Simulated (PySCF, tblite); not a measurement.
# C₅H₁₃F₂GeN: geometry, infrared bands and NMR shifts, part 2 of 2

tblite 0.8.0 and PySCF 2.14.0. Atoms count from 0. The steps go on from the part before.

## Step 4: NMR shieldings: PBE0/pcSseg-1

What the job is given:

```
{"job": {"kind": "nmr", "xc": "PBE0", "basis": "pcSseg-1"}, "charge": 0, "multiplicity": 1}
C      2.115757    -0.704672     0.832067
C      2.122703    -0.226948    -0.606711
F      1.461464    -1.182418    -1.380352
C      1.386740     1.087611    -0.781116
F      1.960460     1.820401    -1.815922
Ge    -0.523858     0.776512    -1.313527
N     -1.301812    -0.144599     0.071916
C     -1.572946     0.574158     1.298717
C     -2.306018    -1.150428    -0.200829
H      2.563233    -1.693444     0.894463
H      2.679353    -0.018969     1.458127
H      1.087151    -0.760306     1.181162
H      3.137140    -0.164769    -1.019763
H      1.515601     1.707929     0.109934
H     -1.106940     2.156150    -1.575356
H     -0.629771    -0.066042    -2.541932
H     -0.783202     1.305517     1.476312
H     -2.535041     1.102057     1.273086
H     -1.597209    -0.125429     2.139482
H     -3.317197    -0.730535    -0.269002
H     -2.066307    -1.646093    -1.139176
H     -2.299712    -1.896297     0.598645
```

Level: GIAO PBE0/pcSseg-1 NMR shielding, non-relativistic, gas phase.

Log:

```text
coarse grid: 81176 points
cycle   1  E = -2528.6271940334  dE =  1.449e-01  |g| = 1.085e+00  |ddm| = 4.072e+00
cycle   2  E = -2528.5240106492  dE =  1.032e-01  |g| = 1.327e+00  |ddm| = 1.442e+00
cycle   3  E = -2528.7483759851  dE = -2.244e-01  |g| = 1.841e-01  |ddm| = 9.533e-01
cycle   4  E = -2528.7536192469  dE = -5.243e-03  |g| = 6.560e-02  |ddm| = 1.530e-01
cycle   5  E = -2528.7542684914  dE = -6.492e-04  |g| = 8.568e-03  |ddm| = 5.184e-02
cycle   6  E = -2528.7542803546  dE = -1.186e-05  |g| = 4.059e-03  |ddm| = 1.183e-02
cycle   7  E = -2528.7542835878  dE = -3.233e-06  |g| = 9.835e-04  |ddm| = 4.005e-03
final grid: 173120 points
cycle   8  E = -2528.7543604985  dE =  8.226e-08  |g| = 1.515e-03  |ddm| = 3.204e-03
cycle   9  E = -2528.7543598137  dE =  6.848e-07  |g| = 2.441e-03  |ddm| = 2.927e-03
cycle  10  E = -2528.7543609287  dE = -1.115e-06  |g| = 1.023e-04  |ddm| = 1.871e-03
cycle  11  E = -2528.7543609311  dE = -2.428e-09  |g| = 2.768e-05  |ddm| = 1.338e-04
cycle  12  E = -2528.7543609312  dE = -9.641e-11  |g| = 4.851e-06  |ddm| = 1.854e-05
converged SCF energy = -2528.7543609312

GIAO shielding tensors (ppm)
atom      isotropic    diamagn.    paramagn.     s11        s22        s33       span
  0 C      166.299     250.980     -84.681    146.315    168.269    184.314     38.000
  1 C       88.766     243.197    -154.431     62.284     75.218    128.795     66.512
  2 F      357.957     479.949    -121.992    311.394    368.511    393.966     82.572
  3 C       87.670     253.118    -165.448     52.823     77.597    132.590     79.767
  4 F      415.268     473.201     -57.933    351.209    410.056    484.538    133.329
  5 Ge    1402.836    2755.888   -1353.053   1300.361   1332.842   1575.304    274.943
  6 N      247.540     328.810     -81.270    213.689    258.001    270.930     57.241
  7 C      143.252     246.073    -102.822    119.004    127.020    183.731     64.727
  8 C      141.451     243.315    -101.864    119.372    119.698    185.283     65.911
  9 H       30.175      29.305       0.870     26.344     27.146     37.037     10.693
 10 H       30.873      30.293       0.580     26.982     28.198     37.440     10.457
 11 H       29.884      33.376      -3.492     24.127     30.661     34.865     10.737
 12 H       26.320      29.213      -2.894     23.951     24.937     30.072      6.121
 13 H       26.809      33.198      -6.390     23.765     27.387     29.275      5.510
 14 H       26.905      29.511      -2.606     20.304     22.231     38.179     17.875
 15 H       27.098      30.318      -3.220     21.414     22.672     37.209     15.795
 16 H       29.031      32.018      -2.987     23.936     28.114     35.044     11.108
 17 H       29.146      29.286      -0.139     24.418     26.670     36.351     11.933
 18 H       29.206      30.605      -1.398     24.678     26.703     36.238     11.560
 19 H       29.226      28.087       1.140     24.394     26.607     36.679     12.285
 20 H       28.785      30.053      -1.267     23.660     27.297     35.399     11.739
 21 H       29.067      29.574      -0.506     24.134     26.653     36.414     12.280
```

Wall time 94 s (1 thread of Arm Neoverse V1, shared host); peak memory 1.1 GiB.

The references, computed at this level on geometries of the same kind, shield at (ppm): 1H TMS 31.72, 13C TMS 186.9, 19F CFCl3 170.9, 15N NH3 267.7, 73Ge GeMe4 1331. Their shielding less the atom's gives the shift. The references are single molecules in the gas phase, so shifts against H2O, NH3, PH3, H3PO4 or CFCl3 are not on the usual liquid scales and can be off by tens of ppm. Atoms listed in one row are averaged.

```
                       atoms                               environment  σ (ppm)  δ (ppm)
                          C3                 sp3 CH bonded to F and Ge     87.7     99.3
                          C1                        sp3 CH bonded to F     88.8     98.2
                      C7, C8                 methyl carbon bonded to N    142.4     44.6
                          C0                             methyl carbon    166.3     20.6
                         H12         hydrogen on an sp3 CH bonded to F    26.32     5.40
                         H13  hydrogen on an sp3 CH bonded to F and Ge    26.81     4.91
                         H14    hydrogen on a germanium bonded to C, N    26.90     4.81
                         H15    hydrogen on a germanium bonded to C, N    27.10     4.62
H16, H17, H18, H19, H20, H21   hydrogen on a methyl carbon bonded to N    29.08     2.64
                H9, H10, H11               hydrogen on a methyl carbon    30.31     1.41
                          F2                 fluorine on an sp3 carbon    358.0   -187.0
                          F4                 fluorine on an sp3 carbon    415.3   -244.3
                         Ge5             germanium bonded to C, N, 2 H     1403      -72
                          N6                nitrogen bonded to 2 C, Ge    247.5     20.2
```

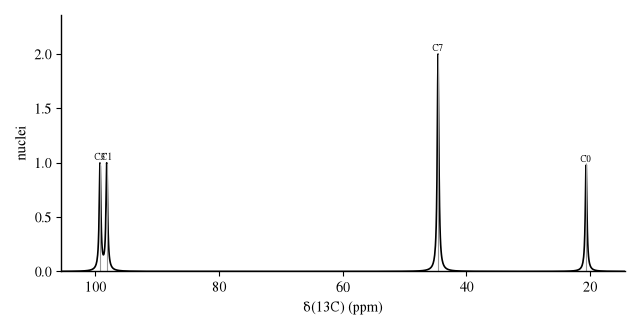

13C lines at the computed shifts, without couplings. Lines are broadened to a width of 0.31 ppm (Lorentzian).

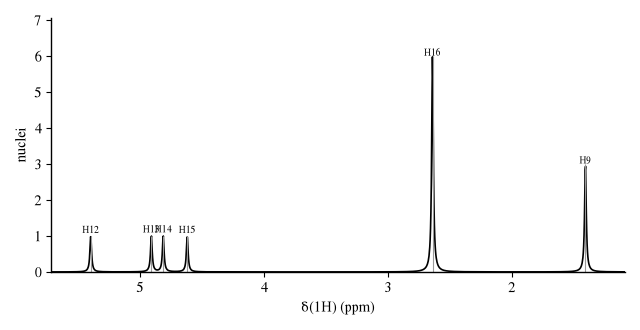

1H lines at the computed shifts, without couplings. Lines are broadened to a width of 0.02 ppm (Lorentzian).

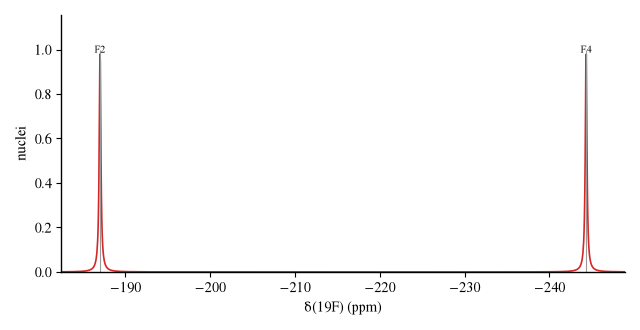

19F lines at the computed shifts, without couplings. Lines are broadened to a width of 0.23 ppm (Lorentzian).

Charges from the same density, by scheme (e):

```
 atoms  Mulliken    IAO  Hirshfeld  ESP fit
    C0     -0.28  -0.44      -0.13    -0.57
    C1      0.14   0.17       0.05     0.36
    F2     -0.34  -0.34      -0.10    -0.28
    C3     -0.09  -0.07      -0.03    -0.06
    F4     -0.34  -0.33      -0.13    -0.25
   Ge5      0.67   0.74       0.36     0.43
    N6     -0.88  -0.47      -0.17    -0.09
C7, C8     -0.07  -0.30      -0.08    -0.40
```

Hirshfeld charges:

C0 -0.13; C1 0.05; F2 -0.10; C3 -0.03; F4 -0.13; Ge5 0.36; N6 -0.17; C7 -0.08; C8 -0.08; H9 0.05; H10 0.05; H11 0.04; H12 0.04; H13 0.04; H14 -0.08; H15 -0.06; H16 0.04; H17 0.03; H18 0.04; H19 0.03; H20 0.04; H21 0.04

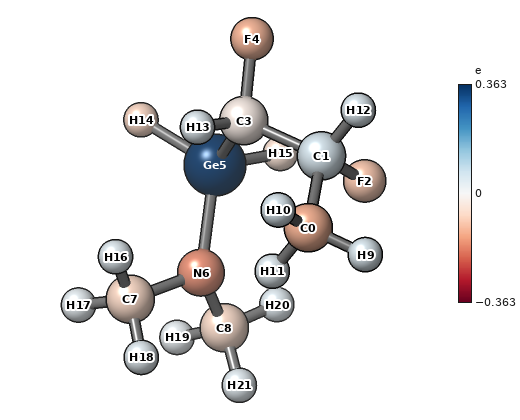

Hirshfeld charges, as colours on the atoms.

Mayer bond orders: C0–C1 1.03, C1–F2 0.84, C1–C3 0.95, C3–F4 0.81, C3–Ge5 0.83, Ge5–N6 0.80, N6–C7 0.96, N6–C8 0.97.

The fields below are evaluated on a grid from the run's orbitals.

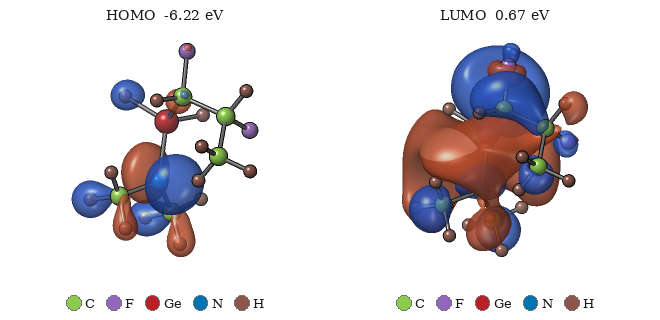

PBE0/pcSseg-1 orbitals near the gap, drawn at the value that encloses 70 % of each; the two colours are the two signs.

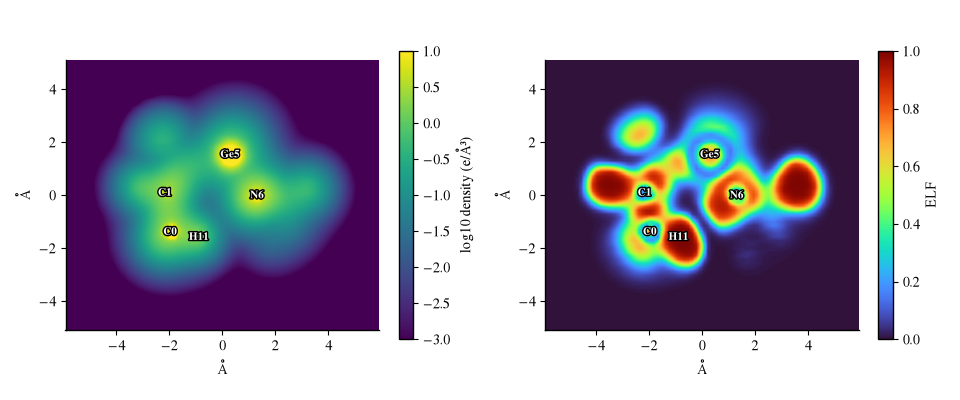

Density (left) and ELF (right) in a plane through or near 5 of the atoms.

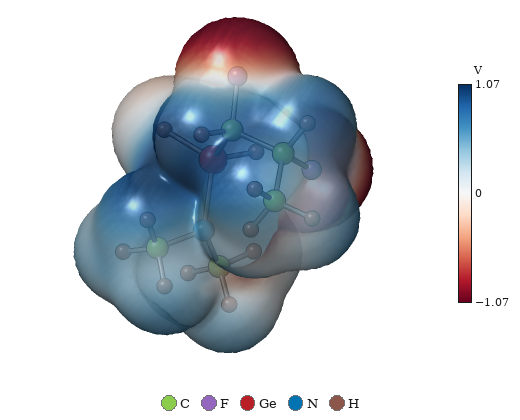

The potential that a unit positive charge feels on the 0.002 e/bohr³ surface, from -1.07 V near F2 to 1.07 V near H13.

## Step 5: Results

This closing draws on all 2 parts.

| quantity | value |
| --- | --- |
| strongest single infrared mode (GFN2-xTB) | 1846 cm⁻¹, 381 km/mol |
| zero-point energy (GFN2-xTB) | 106.9 kcal/mol |
| 13C shifts against TMS (PBE0/pcSseg-1, means over atoms taken as alike) | 99.3, 98.2, 44.6, 20.6 ppm |
| 1H shifts against TMS (PBE0/pcSseg-1, means over atoms taken as alike) | 5.40, 4.91, 4.81, 4.62, 2.64, 1.41 ppm |
| 19F shifts against CFCl3 (PBE0/pcSseg-1) | -187.0, -244.3 ppm |
| 73Ge shifts against GeMe4 (PBE0/pcSseg-1) | -72 ppm |
| 15N shifts against NH3 (PBE0/pcSseg-1) | 20.2 ppm |
| surface potential, least and greatest | -1.07 V and 1.07 V |

In words: Over 285 steps the energy fell by 0.439 eV; of the close pairs, C3–Ge5 changed most, 1.955 to 2.008 Å. All 60 modes are real, so the xTB geometry is a minimum. The strongest single mode, at 1846 cm⁻¹, moves mainly H14. GFN2-xTB is a fitted tight-binding method: band positions and strengths are rough. Its intensities can rank the bands wrongly. The most deshielded carbon is C3 (sp3 CH bonded to F and Ge), at 99.3 ppm: deshielded by the electronegative neighbour. The most deshielded hydrogen is H12 (hydrogen on an sp3 CH bonded to F), at 5.40 ppm: its carbon carries F, hence the downfield position. At PBE0/pcSseg-1: Shielding is most anisotropic at Ge5 (span 275 ppm, paramagnetic term -1353 ppm). Spin-orbit coupling is left out, which matters for shieldings and couplings at and beside the heavy atoms.
